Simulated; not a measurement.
# B3C: candidate structures, part 2 of 4

Aim: relax 2 candidate structures of B3C by the same steps and rank them by energy.

DFT PBE, scalar-relativistic, plane waves, PAW. The steps go on from the part before.

**4. Full relaxation (candidate A)**

input.yaml reads:

```yaml
crystal:
  lattice:
    - [0.0, 2.349570051, 2.349570051]
    - [2.349570051, 0.0, 2.349570051]
    - [2.349570051, 2.349570051, 0.0]
  atoms:
    - { symbol: B, position: [0.5, 0.5, 0.5] }
    - { symbol: B, position: [0.25, 0.25, 0.25] }
    - { symbol: B, position: [0.75, 0.75, 0.75] }
    - { symbol: C, position: [0.0, 0.0, 0.0] }
basis:
  ecutwfc: 420
kpoints:
  mp_grid: { grid: [16, 16, 16] }
hamiltonian:
  xc: pbe
scf:
  occupations: { method: gaussian, width: 0.1 }
output:
  forces: true
  stress: true
  eigenvalues: true
relax:
  adjacent_minimum: "off"
  f_tol: 0.01
  max_steps: 80
  cell: { stress_tol: 0.05 }
```

The run is started by

```bash
> dft run input.yaml --threads 1 --pin off --max-ram 2560MiB --backend cpu --events-out ev --progress --plain --runs-dir out
```

What it wrote:

```text
Warning: RAYON_NUM_THREADS=1 ignored (pool sized by the plan → 1); use --threads N
Engine: dft, aarch64-unknown-linux-gnu
Pseudopotentials: kind: paw
Pseudopotential: B, paw, valence charge 3, recommended cutoff 420 eV (normal), B.paw
Pseudopotential: C, paw, valence charge 4, recommended cutoff 420 eV (normal), C.paw
Functional definition: PBE
  parameter kappa = 0.804
  parameter beta = 0.06672455060314922
  exchange = pbe_x(kappa = kappa, mu = beta*pi^2/3)
  correlation = pbe_c(beta = beta)
Crystal: 4 atoms, lattice volume = 25.942 Å³
Basis set: ecut = 420 eV, 531 PW (Γ), exchange–correlation on 48×48×48 points (8 copies of the dense FFT grid, shifted against one another)
Bands: 11, of which v1, the nominal top of the filled ones, is band 7 counted from 1 (6 counted from 0)
Symmetry: 48 space group operations
Space group: Fm-3m (ITA 225), of the structure as read, at distance tolerance 3.0e-5 Å
k-points: 145 of 4096
Non-local potential: B, projectors of the file, l = 0: 2, l = 1: 2, l = 2: 1
Non-local potential: C, projectors of the file, l = 0: 2, l = 1: 2, l = 2: 1
PAW form: soft (Blöchl's): semilocal exchange-correlation on the pseudo side does not see the compensation charge
PAW one-centre angular grid: B, 110 points (default); XC on 64 Gauss nodes
PAW one-centre angular grid: C, 110 points (default); XC on 64 Gauss nodes
Initial density: superposition of atomic densities (neutral atoms: chi_scale 0, normalization atom), corrected by the library's trained network
Initial wavefunctions: pseudopotential atomic-orbital guess
Functional: x = pbe(κ = 0.804, μ = 0.2195149727645171), c = pbe(β = 0.06672455060314922)
SCF iter   1: F=—  HF=-709.055933 eV  |F-HF|=—  |Δ(HF+E_count)|=         —  Δρ=6.35e-3  dr2=1.00e-2  ethr=1.77e-3  ⟨swp⟩=5.2  Hψ=9161  notcnv=0
preconditioner: auto → none  [metal: Δε(μ)=0.016 eV  Ē_g=10.728 eV  σ=0.100 eV  W_gap=0.09  n_scr=8 (ndim 8)  ℏωp=26.3 eV  f_vac=0.000  D(μ)=1.79/eV (n_scr^D=14)  sad-step TF]
SCF iter   2: F=—  HF=-709.054476 eV  |F-HF|=—  |Δ(HF+E_count)|=   1.46e-3  Δρ=3.75e-3  dr2=3.55e-3  ethr=7.72e-5  ⟨swp⟩=1.0  Hψ=2755  notcnv=0
SCF iter   3: F=—  HF=-709.053643 eV  |F-HF|=—  |Δ(HF+E_count)|=   8.33e-4  Δρ=1.44e-4  dr2=1.86e-6  ethr=2.73e-5  ⟨swp⟩=2.6  Hψ=2431  notcnv=0
SCF iter   4: F=—  HF=-709.053650 eV  |F-HF|=—  |Δ(HF+E_count)|=   6.57e-6  Δρ=2.32e-5  dr2=6.34e-8  ethr=1.43e-8  ⟨swp⟩=2.3  Hψ=2457  notcnv=0
iter 5 did not close the SCF: its close was put off for the readings that it lacked (scf_convergence_deferred on its scf_iter line)
SCF iter   5: F=-709.053650 eV  HF=-709.053650 eV  |F-HF|=1.65e-10  |Δ(HF+E_count)|=   1.94e-8  Δρ=1.60e-6  dr2=4.44e-10  ethr=4.88e-10  ⟨swp⟩=2.4  Hψ=2471  notcnv=0
SCF iter   6: F=-709.053650 eV  HF=-709.053650 eV  |F-HF|=4.55e-13  |Δ(HF+E_count)|=  7.50e-12  Δρ=1.30e-7  dr2=1.36e-12  ethr=3.42e-12  ⟨swp⟩=2.2  Hψ=5391  notcnv=0
SCF 1 converged in 6 iterations: F = -709.053650 eV  dr2 = 1.36e-12
relax step   1: F+E_penalty+E_count = -709.05364991 eV  Δ(F+E_penalty+E_count) = +0.000e0 eV  max|allowed force component| = 1.388e-17 eV/Å  Δτ_max = 0.0000 Å  P = -0.728 GPa  Ω = 25.942 Å³  (6 SCF iters, dr2 threshold 1.00e-7 eV, accepted)
Crystal: 4 atoms, lattice volume = 25.896 Å³
Initial density: handed on by an earlier stage of this run
Initial wavefunctions: those handed on with the density
iter 1 solved again at ethr=1.52e-8 eV; its pass at ethr=3.10e-3 eV (dr2=1.98e-6 eV) is discarded
SCF iter   1: F=—  HF=-709.053909 eV  |F-HF|=—  |Δ(HF+E_count)|=         —  Δρ=8.57e-5  dr2=1.90e-6  ethr=1.52e-8  ⟨swp⟩=1.9  Hψ=10521  notcnv=0
preconditioner: auto → none  [metal: Δε(μ)=0.013 eV  Ē_g=10.742 eV  σ=0.100 eV  W_gap=0.07  n_scr=8 (ndim 8)  ℏωp=26.3 eV  f_vac=0.000  D(μ)=1.84/eV (n_scr^D=14)]
iter 2 did not close the SCF: its close was put off for the readings that it lacked (scf_convergence_deferred on its scf_iter line)
SCF iter   2: F=-709.053911 eV  HF=-709.053912 eV  |F-HF|=2.16e-7  |Δ(HF+E_count)|=   2.72e-6  Δρ=3.75e-5  dr2=2.97e-7  ethr=1.46e-8  ⟨swp⟩=1.6  Hψ=1916  notcnv=0
iter 3 did not close the SCF: its close was put off for the readings that it lacked (scf_convergence_deferred on its scf_iter line)
SCF iter   3: F=-709.053911 eV  HF=-709.053911 eV  |F-HF|=9.28e-11  |Δ(HF+E_count)|=   1.06e-7  Δρ=2.48e-6  dr2=5.82e-10  ethr=2.28e-9  ⟨swp⟩=2.4  Hψ=2310  notcnv=0
iter 4 did not close the SCF: its close was put off for the readings that it lacked (scf_convergence_deferred on its scf_iter line)
SCF iter   4: F=-709.053911 eV  HF=-709.053911 eV  |F-HF|=8.41e-12  |Δ(HF+E_count)|=  6.14e-12  Δρ=4.23e-7  dr2=2.57e-11  ethr=4.48e-12  ⟨swp⟩=2.1  Hψ=2497  notcnv=0
iter 5 did not close the SCF: its close was put off for the readings that it lacked (scf_convergence_deferred on its scf_iter line)
SCF iter   5: F=-709.053911 eV  HF=-709.053911 eV  |F-HF|=2.27e-13  |Δ(HF+E_count)|=  1.36e-12  Δρ=6.82e-8  dr2=4.13e-13  ethr=1.00e-12  ⟨swp⟩=1.0  Hψ=1597  notcnv=0
SCF iter   6: F=-709.053911 eV  HF=-709.053911 eV  |F-HF|=1.14e-13  |Δ(HF+E_count)|=  1.14e-13  Δρ=7.72e-9  dr2=1.48e-14  ethr=1.00e-12  ⟨swp⟩=1.0  Hψ=3770  notcnv=0
SCF 2 converged in 6 iterations: F = -709.053911 eV  dr2 = 1.48e-14
relax step   2: F+E_penalty+E_count = -709.05391148 eV  Δ(F+E_penalty+E_count) = -2.616e-4 eV  max|allowed force component| = 1.324e-16 eV/Å  Δτ_max = 0.0000 Å  P = -0.376 GPa  Ω = 25.896 Å³  energy of the carried Pulay correction = +1.049e-4 eV  (6 SCF iters, dr2 threshold 4.00e-7 eV, accepted)
Crystal: 4 atoms, lattice volume = 25.848 Å³
iter 1 solved again at ethr=1.76e-8 eV; its pass at ethr=3.10e-3 eV (dr2=2.29e-6 eV) is discarded
SCF iter   1: F=—  HF=-709.054078 eV  |F-HF|=—  |Δ(HF+E_count)|=         —  Δρ=9.21e-5  dr2=2.21e-6  ethr=1.76e-8  ⟨swp⟩=1.9  Hψ=10508  notcnv=0
preconditioner: auto → none  [metal: Δε(μ)=0.004 eV  Ē_g=10.756 eV  σ=0.100 eV  W_gap=0.02  n_scr=8 (ndim 8)  ℏωp=26.3 eV  f_vac=0.000  D(μ)=1.84/eV (n_scr^D=14)]
iter 2 did not close the SCF: its close was put off for the readings that it lacked (scf_convergence_deferred on its scf_iter line)
SCF iter   2: F=-709.054080 eV  HF=-709.054080 eV  |F-HF|=2.51e-7  |Δ(HF+E_count)|=   2.58e-6  Δρ=4.03e-5  dr2=3.44e-7  ethr=1.70e-8  ⟨swp⟩=1.6  Hψ=1915  notcnv=0
iter 3 did not close the SCF: its close was put off for the readings that it lacked (scf_convergence_deferred on its scf_iter line)
SCF iter   3: F=-709.054080 eV  HF=-709.054080 eV  |F-HF|=9.42e-11  |Δ(HF+E_count)|=   1.23e-7  Δρ=2.66e-6  dr2=6.54e-10  ethr=2.64e-9  ⟨swp⟩=2.4  Hψ=2310  notcnv=0
iter 4 did not close the SCF: its close was put off for the readings that it lacked (scf_convergence_deferred on its scf_iter line)
SCF iter   4: F=-709.054080 eV  HF=-709.054080 eV  |F-HF|=1.01e-11  |Δ(HF+E_count)|=  4.75e-11  Δρ=4.53e-7  dr2=3.00e-11  ethr=5.03e-12  ⟨swp⟩=2.2  Hψ=2491  notcnv=0
iter 5 did not close the SCF: its close was put off for the readings that it lacked (scf_convergence_deferred on its scf_iter line)
SCF iter   5: F=-709.054080 eV  HF=-709.054080 eV  |F-HF|=0.00e0  |Δ(HF+E_count)|=  1.59e-12  Δρ=7.29e-8  dr2=4.75e-13  ethr=1.00e-12  ⟨swp⟩=1.0  Hψ=1602  notcnv=0
SCF iter   6: F=-709.054080 eV  HF=-709.054080 eV  |F-HF|=4.55e-13  |Δ(HF+E_count)|=  2.27e-13  Δρ=8.36e-9  dr2=1.74e-14  ethr=1.00e-12  ⟨swp⟩=1.0  Hψ=3770  notcnv=0
SCF 3 converged in 6 iterations: F = -709.054080 eV  dr2 = 1.74e-14
relax step   3: F+E_penalty+E_count = -709.05407996 eV  Δ(F+E_penalty+E_count) = -1.685e-4 eV  max|allowed force component| = 4.279e-17 eV/Å  Δτ_max = 0.0000 Å  P = +0.002 GPa  Ω = 25.848 Å³  energy of the carried Pulay correction = +2.168e-4 eV  (6 SCF iters, dr2 threshold 3.53e-7 eV, accepted)
Initial wavefunctions: pseudopotential atomic-orbital guess (no wavefunctions were taken with the density)
iter 1 solved again at ethr=6.52e-9 eV; its pass at ethr=3.10e-3 eV (dr2=8.48e-7 eV) is discarded
SCF iter   1: F=—  HF=-709.053853 eV  |F-HF|=—  |Δ(HF+E_count)|=         —  Δρ=1.24e-5  dr2=5.49e-9  ethr=6.52e-9  ⟨swp⟩=3.0  Hψ=13846  notcnv=0
preconditioner: auto → none  [metal: Δε(μ)=0.010 eV  Ē_g=10.758 eV  σ=0.100 eV  W_gap=0.06  n_scr=8 (ndim 8)  ℏωp=26.3 eV  f_vac=0.000  D(μ)=1.84/eV (n_scr^D=14)]
SCF iter   2: F=—  HF=-709.053856 eV  |F-HF|=—  |Δ(HF+E_count)|=   3.22e-6  Δρ=6.23e-6  dr2=1.18e-9  ethr=4.22e-11  ⟨swp⟩=2.4  Hψ=2532  notcnv=0
iter 3 did not close the SCF: its close was put off for the readings that it lacked (scf_convergence_deferred on its scf_iter line)
SCF iter   3: F=-709.053856 eV  HF=-709.053856 eV  |F-HF|=2.09e-11  |Δ(HF+E_count)|=   4.79e-9  Δρ=4.31e-7  dr2=7.72e-12  ethr=9.07e-12  ⟨swp⟩=2.0  Hψ=2539  notcnv=0
iter 4 did not close the SCF: its close was put off for the readings that it lacked (scf_convergence_deferred on its scf_iter line)
SCF iter   4: F=-709.053856 eV  HF=-709.053856 eV  |F-HF|=1.14e-13  |Δ(HF+E_count)|=  2.16e-11  Δρ=2.51e-8  dr2=7.19e-14  ethr=1.00e-12  ⟨swp⟩=1.0  Hψ=1595  notcnv=0
iter 5 did not close the SCF: its close was put off for the readings that it lacked (scf_convergence_deferred on its scf_iter line)
SCF iter   5: F=-709.053856 eV  HF=-709.053856 eV  |F-HF|=1.14e-13  |Δ(HF+E_count)|=  1.14e-13  Δρ=2.40e-9  dr2=9.93e-16  ethr=1.00e-12  ⟨swp⟩=1.0  Hψ=1595  notcnv=0
iter 6 did not close the SCF: its close was put off for the readings that it lacked (scf_convergence_deferred on its scf_iter line)
SCF iter   6: F=-709.053856 eV  HF=-709.053856 eV  |F-HF|=0.00e0  |Δ(HF+E_count)|=    0.00e0  Δρ=5.69e-10  dr2=6.02e-17  ethr=1.00e-12  ⟨swp⟩=1.0  Hψ=1595  notcnv=0
SCF iter   7: F=-709.053856 eV  HF=-709.053856 eV  |F-HF|=1.14e-13  |Δ(HF+E_count)|=  1.14e-13  Δρ=8.74e-11  dr2=1.84e-18  ethr=1.00e-12  ⟨swp⟩=1.0  Hψ=3770  notcnv=0
SCF 4 converged in 7 iterations: F = -709.053856 eV  dr2 = 1.84e-18
relax step   4: F+E_penalty+E_count = -709.05385596 eV  Δ(F+E_penalty+E_count) = +2.240e-4 eV  max|allowed force component| = 3.354e-17 eV/Å  Δτ_max = 0.0000 Å  P = -0.008 GPa  Ω = 25.848 Å³  stress off target by 7.89e-3 GPa  SCF on the basis re-selected at this cell (its energy is not comparable with the rows above)  (7 SCF iters)
basis re-selected at this cell: Δ(F+E_penalty+E_count) = +2.240e-4 eV, ΔP = -0.010 GPa vs the last step (what re-selecting the basis moved, of the pressure what is left beyond the Pulay correction that the steps carried, after the strain that the cell walked since its last selection, with what the two solves' SCF thresholds leave and, on support functions, any second-order correction that the steps lacked; it is no measure of the basis error at this ecutwfc). This SCF's stress stands 7.89e-3 GPa from its target on what of the cell is left free (relax.cell.stress_tol is 5.00e-2 GPa) and its largest allowed force component is 3.35e-17 eV/Å (relax.f_tol is 1.00e-2 eV/Å): within both
SCF converged after 7 iterations
Free energy (F): -709.053856 eV
Harris-Foulkes:  -709.053856 eV  (|F-HF|=1.14e-13)
Internal energy: -709.044643 eV  (E = F + TS)
E sigma→0 (E₀):  -709.049250 eV
Entropy (-TS):   -0.009213 eV (-2.303 meV/atom)
Fermi energy:    12.647245 eV
--- Per-component energies (eV) ---
  E_band       = 68.556872
  E_kinetic    = 218.938141
  E_local      = -52.115609  (includes V_loc(G=0)·N_el)
  E_nonlocal   = 64.901597
  E_hartree    = 10.017826
  E_xc         = -142.312128
  E_vxc        = -171.426502  (∫ρ·V_xc dr)
  E_paw        = -332.501015  (= ΣΔE_a)
  E_vpaw       = -11.776402  (= ΣTr[D̂ρ^β])
  E_aug_tail   = -0.000004  (compensation charges beyond the density's cutoff)
  E_ewald      = -475.973450
  E_smearing   = -0.009213  (= −TS)
  E_closure    = 0.000000  (closes the sum)
  Σ components = -709.053856   (vs F -709.053856, Δ=0.00e0)
--- Forces (eV/Å), atoms counted from 1 ---
  atom   1  B      0.00000000    -0.00000000     0.00000000
  atom   2  B     -0.00000000    -0.00000000     0.00000000
  atom   3  B      0.00000000     0.00000000    -0.00000000
  atom   4  C     -0.00000000     0.00000000    -0.00000000
  max |Σ_I F_I| component: 1.85e-17 eV/Å
--- Stress (GPa, compression-positive) ---
       -0.007885      -0.000000      -0.000000
       -0.000000      -0.007885      -0.000000
       -0.000000      -0.000000      -0.007885
  P = ⅓ Tr σ = -0.0079 GPa (-0.079 kbar)
--- Band table (eV; the first three rows and the last of 145) ---
  k-point 0: bands = ["-6.0163", "9.3253", "9.3253", "9.3253", "10.3560", "10.7369", "10.7369", "10.7369", "12.8832", "12.8832", "12.8832"]
  k-point 1: bands = ["-5.9522", "8.1247", "9.0679", "9.0679", "10.4307", "11.0739", "11.0739", "11.6707", "12.7605", "12.7605", "12.9773"]
  k-point 2: bands = ["-5.7603", "6.4753", "8.6321", "8.6321", "10.3268", "11.5325", "11.5325", "12.5188", "12.6672", "12.6672", "13.4800"]
  k-point 144: bands = ["-0.7360", "1.4822", "1.4822", "1.6265", "11.0841", "11.8892", "13.2114", "13.2114", "17.6155", "17.6155", "20.0080"]
--- Relaxed structure (3 steps of the walk, 3 accepted, 1 SCFs on fresh bases) ---
  F+E_penalty+E_count = -709.05385596 eV   max|allowed force component| = 3.354e-17 eV/Å   (the final SCF, on the basis selected at the relaxed cell)
  cell:  # Å, volume = 25.8476 Å³
    - [-8.120749177427345e-34, 2.3467321521645848, 2.3467321521645848]
    - [2.3467321521645848, -8.120749177427343e-34, 2.3467321521645848]
    - [2.3467321521645848, 2.3467321521645848, 1.6559959106910666e-33]
  atoms:
    - { symbol: B, position: [0.5, 0.5, 0.5] }
    - { symbol: B, position: [0.25, 0.25, 0.25] }
    - { symbol: B, position: [0.7499999999999999, 0.7499999999999999, 0.7499999999999999] }
    - { symbol: C, position: [9.933994442937908e-35, -7.372448736459157e-35, -4.98700929730082e-35] }
```

It took 9.8 s on 1 thread of Arm Neoverse V2, shared host; peak memory 0.32 GiB.

Step by step:

```csv
step,E - E(step 1) (eV/cell),largest force component (eV/Å),pressure (GPa),volume (Å³)
1,0.0000,0.0000,-0.73,25.94
2,-0.0003,0.0000,-0.38,25.90
3,-0.0004,0.0000,0.00,25.85
4,-0.0002,0.0000,-0.01,25.85
```

Step 1 is the start. Step 4 repeats the geometry before it on a plane-wave basis chosen anew for that cell, so its energy need not be comparable with the rows above.

Lengths and angles in the start's conventional setting:

|  | before | after | change |
| --- | --- | --- | --- |
| a (Å) | 4.699 | 4.693 | -0.1 % |
| b (Å) | 4.699 | 4.693 | -0.1 % |
| c (Å) | 4.699 | 4.693 | -0.1 % |
| volume (Å³/atom) | 6.49 | 6.46 | -0.4 % |
| shortest distance (Å) | 2.035 | 2.032 | -0.1 % |
| space group (0.01 Å) | Fm-3m | Fm-3m | same |

The run keeps the 48 symmetry operations of the start, so it could not have lowered the symmetry.

**5. Candidate B: RuBr3 type (P6_3/mcm, No. 193)**

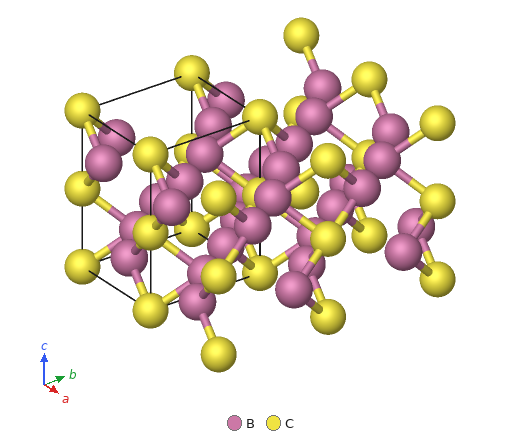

The start of candidate B, seen slightly off an axis (boron pink, carbon yellow); 2×2×1 cells, with atoms on the faces drawn twice.

```
B C
1.0
     4.17067    0.00000    0.00000
    -2.08533    3.61191    0.00000
     0.00000    0.00000    3.76777
B C
6 2
Direct
  0.31150 0.31150 0.25000
  0.00000 0.31150 0.75000
  0.68850 0.00000 0.25000
  0.68850 0.68850 0.75000
  0.00000 0.68850 0.25000
  0.31150 0.00000 0.75000
  0.00000 0.00000 0.00000
  0.00000 0.00000 0.50000
```

**6. Probe: one point at the start (candidate B)**

input.yaml reads:

```yaml
crystal:
  lattice:
    - [4.170668724, 0.0, 0.0]
    - [-2.085334362, 3.6119050657, 0.0]
    - [0.0, 0.0, 3.7677708777]
  atoms:
    - { symbol: B, position: [0.3115, 0.3115, 0.25] }
    - { symbol: B, position: [0.0, 0.3115, 0.75] }
    - { symbol: B, position: [0.6885, 0.0, 0.25] }
    - { symbol: B, position: [0.6885, 0.6885, 0.75] }
    - { symbol: B, position: [0.0, 0.6885, 0.25] }
    - { symbol: B, position: [0.3115, 0.0, 0.75] }
    - { symbol: C, position: [0.0, 0.0, 0.0] }
    - { symbol: C, position: [0.0, 0.0, 0.5] }
basis:
  ecutwfc: 420
kpoints:
  mp_grid: { grid: [6, 6, 6] }
hamiltonian:
  xc: pbe
scf:
  occupations: { method: gaussian, width: 0.1 }
  lower_state_search: "off"
output:
  forces: true
  stress: true
  eigenvalues: true
```

The run is started by

```bash
> dft run input.yaml --threads 1 --pin off --max-ram 2560MiB --backend cpu --events-out ev --progress --plain --runs-dir out
```

What it wrote:

```text
Warning: RAYON_NUM_THREADS=1 ignored (pool sized by the plan → 1); use --threads N
[... 9 set-up lines as earlier in the session ...]
Crystal: 8 atoms, lattice volume = 56.758 Å³
Basis set: ecut = 420 eV, 1135 PW (Γ), exchange–correlation on 60×60×54 points (8 copies of the dense FFT grid, shifted against one another)
Bands: 21, of which v1, the nominal top of the filled ones, is band 13 counted from 1 (12 counted from 0)
Symmetry: 24 space group operations
Space group: P63/mcm (ITA 193), of the structure as read, at distance tolerance 3.8e-5 Å
k-points: 28 of 216
[... 8 set-up lines as earlier in the session ...]
SCF iter   1: F=—  HF=-1418.705855 eV  |F-HF|=—  |Δ(HF+E_count)|=         —  Δρ=1.49e-2  dr2=1.48e-1  ethr=1.77e-3  ⟨swp⟩=5.1  Hψ=2818  notcnv=0  defer=9
preconditioner: auto → none  [metal: Δε(μ)=0.043 eV  Ē_g=11.485 eV  σ=0.100 eV  W_gap=0.24  n_scr=8 (ndim 8)  ℏωp=25.1 eV  f_vac=0.000  D(μ)=2.68/eV (n_scr^D=20)  sad-step TF]
SCF iter   2: F=—  HF=-1418.683400 eV  |F-HF|=—  |Δ(HF+E_count)|=   2.25e-2  Δρ=7.69e-3  dr2=4.58e-2  ethr=5.69e-4  ⟨swp⟩=1.0  Hψ=812  notcnv=0  defer=11
SCF iter   3: F=—  HF=-1418.672740 eV  |F-HF|=—  |Δ(HF+E_count)|=   1.07e-2  Δρ=8.43e-4  dr2=3.15e-4  ethr=1.76e-4  ⟨swp⟩=2.1  Hψ=907  notcnv=0  defer=11
SCF iter   4: F=—  HF=-1418.672689 eV  |F-HF|=—  |Δ(HF+E_count)|=   5.14e-5  Δρ=2.07e-4  dr2=2.34e-5  ethr=1.21e-6  ⟨swp⟩=2.2  Hψ=854  notcnv=0  defer=11
SCF iter   5: F=—  HF=-1418.672689 eV  |F-HF|=—  |Δ(HF+E_count)|=   8.31e-8  Δρ=4.13e-5  dr2=5.80e-7  ethr=9.01e-8  ⟨swp⟩=2.2  Hψ=860  notcnv=0  defer=15
SCF iter   6: F=-1418.672689 eV  HF=-1418.672689 eV  |F-HF|=2.23e-8  |Δ(HF+E_count)|=   5.82e-8  Δρ=1.09e-5  dr2=4.50e-8  ethr=3.85e-10  ⟨swp⟩=8.2  Hψ=2601  notcnv=0
SCF 1 converged in 6 iterations: F = -1418.672689 eV  dr2 = 4.50e-8
SCF converged after 6 iterations
Free energy (F): -1418.672689 eV
Harris-Foulkes:  -1418.672689 eV  (|F-HF|=2.23e-8)
Internal energy: -1418.659703 eV  (E = F + TS)
E sigma→0 (E₀):  -1418.666196 eV
Entropy (-TS):   -0.012986 eV (-1.623 meV/atom)
Fermi energy:    11.366785 eV
--- Per-component energies (eV) ---
  E_band       = 71.104010
  E_kinetic    = 467.071140
  E_local      = -420.954896  (includes V_loc(G=0)·N_el)
  E_nonlocal   = 132.670468
  E_hartree    = 133.990485
  E_xc         = -287.572388
  E_vxc        = -346.624233  (∫ρ·V_xc dr)
  E_paw        = -669.435144  (= ΣΔE_a)
  E_vpaw       = -29.041865  (= ΣTr[D̂ρ^β])
  E_aug_tail   = 0.000007  (compensation charges beyond the density's cutoff)
  E_ewald      = -774.429375
  E_smearing   = -0.012986  (= −TS)
  E_closure    = -0.000000  (closes the sum)
  Σ components = -1418.672689   (vs F -1418.672689, Δ=0.00e0)
--- Forces (eV/Å), atoms counted from 1 ---
  atom   1  B      1.87166569     3.24182007     0.00000000
  atom   2  B     -1.87166569     3.24182007     0.00000000
  atom   3  B     -3.74333138     0.00000000     0.00000000
  atom   4  B     -1.87166569    -3.24182007     0.00000000
  atom   5  B      1.87166569    -3.24182007     0.00000000
  atom   6  B      3.74333138    -0.00000000     0.00000000
  atom   7  C      0.00000000    -0.00000000     0.00000000
  atom   8  C      0.00000000     0.00000000     0.00000000
  max |Σ_I F_I| component: 1.78e-15 eV/Å
--- Stress (GPa, compression-positive) ---
        5.371082      -0.000000       0.000000
       -0.000000       5.371082       0.000000
        0.000000       0.000000      64.373914
  P = ⅓ Tr σ = 25.0387 GPa (250.387 kbar)
--- Band table (eV; the first three rows and the last of 28) ---
  k-point 0: bands = ["-10.2974", "-3.1328", "-1.7702", "-0.9686", "-0.9686", "1.5923", "4.8311", "4.8311", "6.0724", "6.0724", "7.6513", "9.4085", "11.6182", "11.6182", "13.0744", "13.1794", "13.1794", "14.4071", "14.6375", "14.6375", "15.2733"]
  k-point 1: bands = ["-10.0776", "-4.8909", "-0.7472", "-0.7472", "0.2930", "1.8158", "3.9091", "3.9091", "6.5020", "6.5020", "7.9167", "8.1830", "11.6812", "11.6812", "12.6496", "12.6496", "13.4553", "14.0045", "14.7601", "16.1231", "16.1231"]
  k-point 2: bands = ["-9.4188", "-6.8039", "-0.0904", "-0.0904", "2.3767", "2.3767", "2.4523", "2.7724", "6.8502", "7.2779", "7.2779", "8.7042", "9.8821", "9.8821", "11.1508", "11.6616", "14.8890", "14.8890", "17.3924", "17.3924", "17.5895"]
  k-point 27: bands = ["-8.0286", "-8.0286", "-0.4669", "-0.4669", "-0.4669", "-0.4669", "6.7134", "6.7134", "7.3739", "7.3739", "7.3739", "7.3739", "10.8778", "10.8778", "13.9864", "13.9864", "13.9864", "13.9864", "16.2604", "16.2604", "16.2604"]
```

Wall time 1.8 s (1 thread of Arm Neoverse V2, shared host); peak memory 0.3 GiB.

From the probe: pressure 25.0 GPa, largest force 3.74 eV/Å, gap on this mesh none (metal). With stress or forces this large, a rough relaxation on a coarse mesh goes ahead of the careful one.

(Part 2 of 4 ends here.)
